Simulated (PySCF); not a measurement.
# CH6BrFGe2: NMR shielding calculation

- system: CH6BrFGe2
- method: GIAO CAM-B3LYP/pcSseg-1 NMR shielding, non-relativistic, gas phase (PySCF 2.14.0)

Some settings of this run were made unusual or wrong on purpose. The geometry comes from this level: GFN2-xTB.

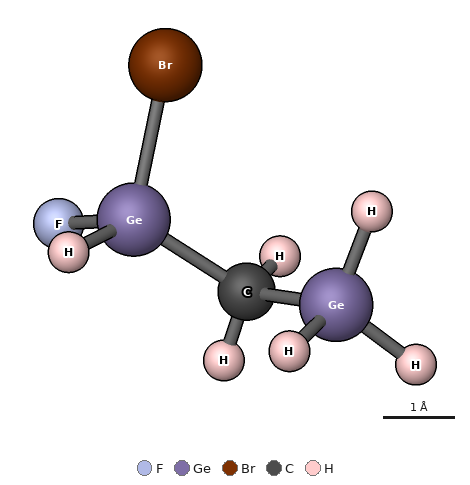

The structure (ball-and-stick view, seen at a tilt). Sticks mark near contacts. Bond lengths as drawn: Br–Ge 2.27 Å, C–Ge 1.97 to 1.98 Å, C–H 1.09 Å, F–Ge 1.77 Å and Ge–H 1.49 to 1.52 Å.

## The input
```
{"job": {"kind": "nmr", "xc": "CAM-B3LYP", "basis": "pcSseg-1", "pop": false, "scf": {"guess": "1e", "max_cycle": 92}}, "charge": 0, "multiplicity": 1}
F      2.896115    -0.923653    -0.332911
Ge     1.539662     0.210351    -0.383487
Br     2.095236     1.881871     1.053194
C     -0.041102    -0.804742     0.226838
Ge    -1.710671     0.235959     0.111440
H      1.641165     0.743166    -1.799695
H     -0.115583    -1.705806    -0.381785
H      0.135031    -1.118211     1.257916
H     -1.652451     1.431839     0.999516
H     -1.931503     0.690455    -1.295243
H     -2.850475    -0.638559     0.518253
```

The first line tells a small driver script what to run in PySCF; the rest is the geometry in Å.

Machine: 1 CPU thread, shared host.

Command:
```bash
OMP_NUM_THREADS=1 python <driver script> task.json out
```

## Output
```
final grid: 94200 points
cycle   1  E = -5874.5551077548  dE =  4.091e+02  |g| = 5.462e+01  |ddm| = 1.721e+02
cycle   2  E = -6531.9671786740  dE = -6.574e+02  |g| = 5.175e+01  |ddm| = 1.728e+02
cycle   3  E = -6773.9894583051  dE = -2.420e+02  |g| = 2.253e+01  |ddm| = 3.393e+01
cycle   4  E = -6714.0385445026  dE =  5.995e+01  |g| = 1.818e+01  |ddm| = 2.708e+01
cycle   5  E = -6400.6276509799  dE =  3.134e+02  |g| = 2.918e+01  |ddm| = 1.264e+02
cycle   6  E = -6836.8181513666  dE = -4.362e+02  |g| = 1.113e+01  |ddm| = 1.195e+02
cycle   7  E = -6856.3759095944  dE = -1.956e+01  |g| = 6.130e+00  |ddm| = 1.359e+01
cycle   8  E = -6829.1708866942  dE =  2.721e+01  |g| = 8.520e+00  |ddm| = 1.437e+01
cycle   9  E = -6868.9599091963  dE = -3.979e+01  |g| = 1.289e+00  |ddm| = 1.229e+01
cycle  10  E = -6868.8853513739  dE =  7.456e-02  |g| = 1.735e+00  |ddm| = 2.902e+00
cycle  11  E = -6869.4034045312  dE = -5.181e-01  |g| = 2.165e-01  |ddm| = 1.602e+00
cycle  12  E = -6869.4121837889  dE = -8.779e-03  |g| = 8.708e-02  |ddm| = 2.522e-01
cycle  13  E = -6869.4137310341  dE = -1.547e-03  |g| = 4.267e-02  |ddm| = 1.129e-01
cycle  14  E = -6869.4140185992  dE = -2.876e-04  |g| = 1.149e-02  |ddm| = 4.141e-02
cycle  15  E = -6869.4140351210  dE = -1.652e-05  |g| = 4.756e-03  |ddm| = 1.266e-02
cycle  16  E = -6869.4140379986  dE = -2.878e-06  |g| = 9.530e-04  |ddm| = 3.530e-03
cycle  17  E = -6869.4140382597  dE = -2.611e-07  |g| = 3.145e-04  |ddm| = 1.714e-03
cycle  18  E = -6869.4140382937  dE = -3.403e-08  |g| = 1.144e-04  |ddm| = 5.925e-04
cycle  19  E = -6869.4140382966  dE = -2.879e-09  |g| = 3.482e-05  |ddm| = 1.322e-04
cycle  20  E = -6869.4140382970  dE = -3.947e-10  |g| = 6.700e-06  |ddm| = 6.755e-05
converged SCF energy = -6869.4140382970

GIAO shielding tensors (ppm)
atom      isotropic    diamagn.    paramagn.     s11        s22        s33       span
  0 F      332.560     474.417    -141.857    269.192    346.659    381.828    112.637
  1 Ge    1178.591    2753.009   -1574.418   1072.531   1203.475   1259.767    187.236
  2 Br    2528.853    3124.568    -595.715   2178.423   2559.831   2848.305    669.882
  3 C      177.493     255.866     -78.373    163.512    169.824    199.142     35.630
  4 Ge    1566.717    2754.678   -1187.962   1508.894   1528.999   1662.258    153.364
  5 H       25.216      27.136      -1.920     19.068     19.355     37.224     18.156
  6 H       30.817      30.927      -0.110     24.083     29.000     39.368     15.285
  7 H       30.616      30.949      -0.333     25.322     29.140     37.385     12.064
  8 H       28.100      29.197      -1.097     20.223     25.246     38.832     18.610
  9 H       28.258      29.231      -0.972     21.208     23.760     39.808     18.600
 10 H       28.053      28.620      -0.567     20.979     22.256     40.923     19.944
```

## Outcome

| quantity | value |
| --- | --- |
| outcome | converged |
| total energy | −6869.414038 hartree |
| HOMO | −9.77 eV |
| LUMO | 0.75 eV |
| dipole moment | 2.90 D |
| isotropic shielding, F | 332.6 ppm |
| isotropic shielding, Ge | 1178.6 to 1566.7 ppm |
| isotropic shielding, Br | 2528.9 ppm |
| isotropic shielding, C | 177.5 ppm |
| isotropic shielding, H | 25.2 to 30.8 ppm |
| wall time | 42 s |
| peak memory | 1.1 GiB |

Some settings of this run were drawn to be unusual or wrong. It converged; results that depend on the unusual settings are not reference values. Spin–orbit coupling is left out, which matters for the heavy atoms.

Hardware used: one thread of Arm Neoverse V2. The machine was shared with other jobs.
